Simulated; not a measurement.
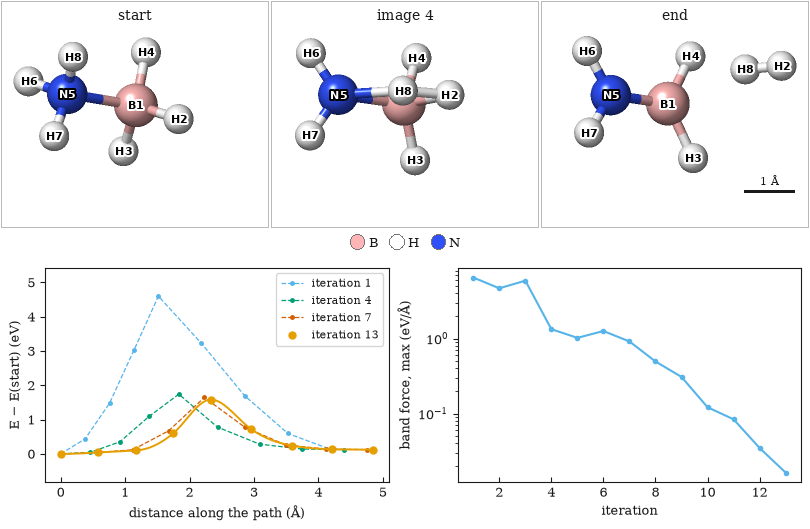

A search for the minimum-energy path of BNH₆ by the nudged elastic band. Images are numbered from 0 (start) to 8 (end). The plot follows the band through its iterations. The picture is a ball-and-stick view, seen at a tilt.

These are results of RKS r2SCANh-D4/def2-SVPD, not measurements. Settings: 7 movable images; climbing image; force threshold 0.03 eV/Å; iteration limit 60; starting path through a guess of the saddle point.

> Did the band converge, and can the barrier be trusted?

The result is final at these settings. The band converged in 13 iterations. The largest component of the band force went from 6.5 to 0.016 eV/Å. The climbing image converged on the top of the path. Its vibrational analysis gives one imaginary mode (1315i cm⁻¹), as a transition state must have. The first iteration put the highest image at 4.60 eV. The highest point, image 4, lies 1.59 eV above the start and 1.46 eV above the end; the end is at +0.13 eV relative to the start.

Wall time of the runs: r2SCANh-D4/def2-SVPD vibrational analysis, 35 s; r2SCANh-D4/def2-SVPD path search (8 atoms), 1.9 min. They ran on 2 threads of AMD EPYC 7R32 (Zen 2). This isn't a like-for-like benchmark. The hosts were shared, so the times are rough. The program was a development build.
